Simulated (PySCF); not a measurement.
# C3H7FOSi: what the fields show

```yaml
atoms:
  - { symbol: F, position_ang: [0.1262, 1.6239, 0.5260] }
  - { symbol: C, position_ang: [-0.7577, 1.0715, -0.3479] }
  - { symbol: C, position_ang: [-1.8025, 0.1683, 0.2137] }
  - { symbol: C, position_ang: [-0.6383, -0.4093, -0.5446] }
  - { symbol: O, position_ang: [0.3101, -1.1037, 0.1697] }
  - { symbol: Si, position_ang: [1.9235, -0.6896, 0.3707] }
  - { symbol: H, position_ang: [-0.9729, 1.7360, -1.1907] }
  - { symbol: H, position_ang: [-1.7587, 0.0223, 1.2963] }
  - { symbol: H, position_ang: [-2.8025, 0.1624, -0.2273] }
  - { symbol: H, position_ang: [-0.8246, -0.8033, -1.5522] }
  - { symbol: H, position_ang: [2.1648, -0.0357, 1.6876] }
  - { symbol: H, position_ang: [2.3763, 0.2002, -0.7409] }
  - { symbol: H, position_ang: [2.6814, -1.9724, 0.3282] }
```

Geometry: PBE0-D3(BJ)/def2-SVP.

Level of theory: PySCF 2.14.0, CAM-B3LYP/def2-SVPD, SCF density, gas phase.

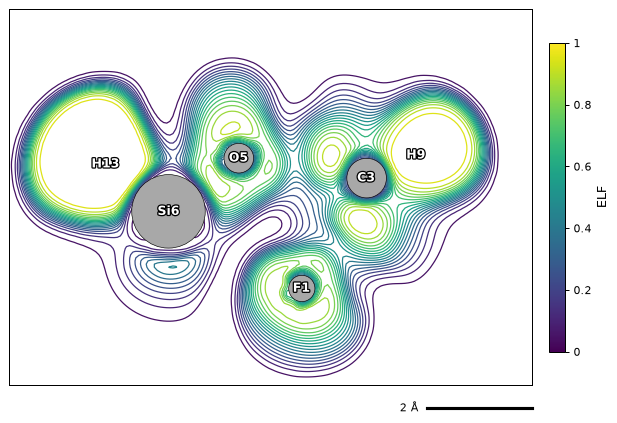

Figure 1. ELF on the plane of atoms O5, Si6 and H13. Grey discs cover the atomic cores.

**Interpret the plot.**

The section cuts through F, C, O, Si and H sites.
Si–O (1.68 Å): the ELF peaks at about 0.90 between the atoms, as expected for a polar covalent bond.
C–H (1.09 Å): the ELF climbs to about 1 towards the hydrogen, as it does in any bond to H: an ordinary covalent bond to hydrogen.
Si–H (1.49 Å): the ELF climbs to about 1 towards the hydrogen.
The ELF also peaks beside F1 and O5, away from the bonds: lone-pair regions.

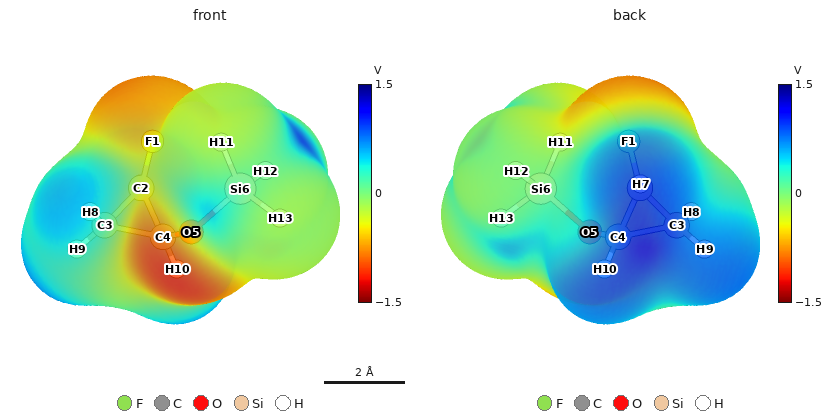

Figure 2. The electrostatic potential painted on the density surface at 0.001 e/bohr³, seen from the front and from behind; the colour scale runs from red (negative) to blue (positive).

**Where is the surface potential most negative and most positive?**

The most negative region (about −1.0 V, or −23 kcal/mol for a unit charge) lies over O5, the most positive (about +1.0 V, or +23 kcal/mol for a unit charge) over C2, C3, C4 and H7. O5 is a likely acceptor of a hydrogen bond.

**What dipole moment does the calculation give?**

Its dipole moment is 1.96 D.

Cost: the TDDFT CAM-B3LYP/def2-SVPD run behind this (13 atoms in its input) needed 1.7 min of wall time on one thread of Arm Neoverse V2, with a peak memory of 1 GiB. The host was shared with other jobs.
